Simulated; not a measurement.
The calculation's input:

```
crystal:
  lattice:
    - [2.7645906109, 0.0, 0.0]
    - [-1.3822953054, 2.3942057001, 0.0]
    - [0.0, 0.0, 22.0135468443]
  atoms:
    - { symbol: Mo, position: [0.3333333333, 0.6666666667, 0.6487154453] }
    - { symbol: Mo, position: [0.3333333333, 0.6666666667, 0.8512845547] }
    - { symbol: Mo, position: [0.6666666667, 0.3333333333, 0.1487154453] }
    - { symbol: Mo, position: [0.6666666667, 0.3333333333, 0.3512845547] }
    - { symbol: Ru, position: [0.3333333333, 0.6666666667, 0.0495969365] }
    - { symbol: Ru, position: [0.3333333333, 0.6666666667, 0.25] }
    - { symbol: Ru, position: [0.3333333333, 0.6666666667, 0.4504030635] }
    - { symbol: Ru, position: [0.6666666667, 0.3333333333, 0.75] }
    - { symbol: Ru, position: [0.6666666667, 0.3333333333, 0.9504030635] }
    - { symbol: Ru, position: [0.6666666667, 0.3333333333, 0.5495969365] }
basis:
  ecutwfc: 420
kpoints:
  mp_grid: { grid: [18, 18, 2] }
hamiltonian:
  xc: pbe
scf:
  occupations: { method: fermi_dirac, width: 0.15 }
output:
  forces: true
  stress: true
  eigenvalues: true
  write_density: true
  write_potential: true
  elf: true
  volumetric_format: npy
relax:
  adjacent_minimum: "off"
  f_tol: 0.001
  max_steps: 60
  cell: { stress_tol: 0.01 }
```

Run with:

```sh
dft run input.yaml --threads 1 --pin off --max-ram 2560MiB --backend cpu --events-out ev --progress --plain --runs-dir out
```

Below, planes, directions and counts refer to the conventional cell (a = 2.77 Å, b = 2.77 Å, c = 22.02 Å, α = 90.00°, β = 90.00°, γ = 120.00°).

The fields are those of the run's last geometry, not of the input's.

Space group P6₃/mmc; a structure generated by program, which may or may not match a known phase; computed without spin polarisation.

All numbers below come from DFT PBE, scalar-relativistic, plane waves, PAW.

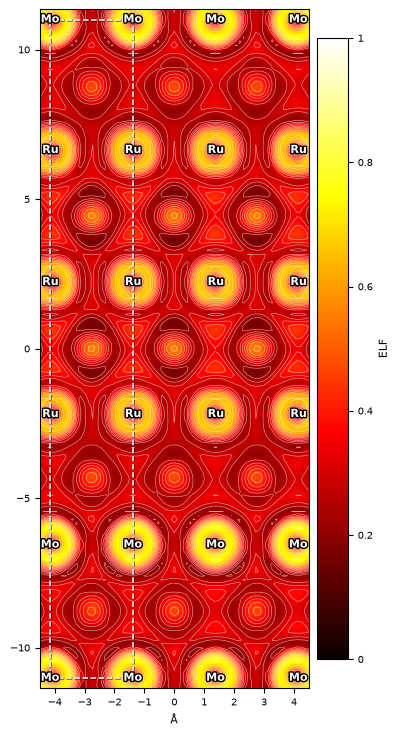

Mo₂Ru₃. Electron localisation function on the (010) plane of the conventional cell.

In a PAW calculation such maps are meaningful between the atoms, not at the nuclei.

### Describe what can be read from this map.

- The plane passes through Mo and Ru nuclei.
- Atoms just off the plane (Mo, 0.8 Å away and Ru, 0.8 Å away) can leave unmarked features too.
- Mo–Mo (2.77 Å): the ELF is about 0.30 at the midpoint: no localised pair shows between them.
- Ru–Ru (2.77 Å): the ELF is about 0.30 at the midpoint.
- The features right at Mo and Ru lie inside the PAW spheres, where the map follows smoothed inner orbitals and isn't to be read closely.

### Metal or insulator at this level of theory?

It is metallic or semimetallic at this level of theory: no gap opens.

The PBE cell relaxation behind this (10 atoms in its input) took 11 min on one thread of Intel Xeon at 2.5 GHz (Skylake/Cascade Lake), with a peak memory of 0.96 GiB. The host was shared, so the time is rough. The program was a development build.
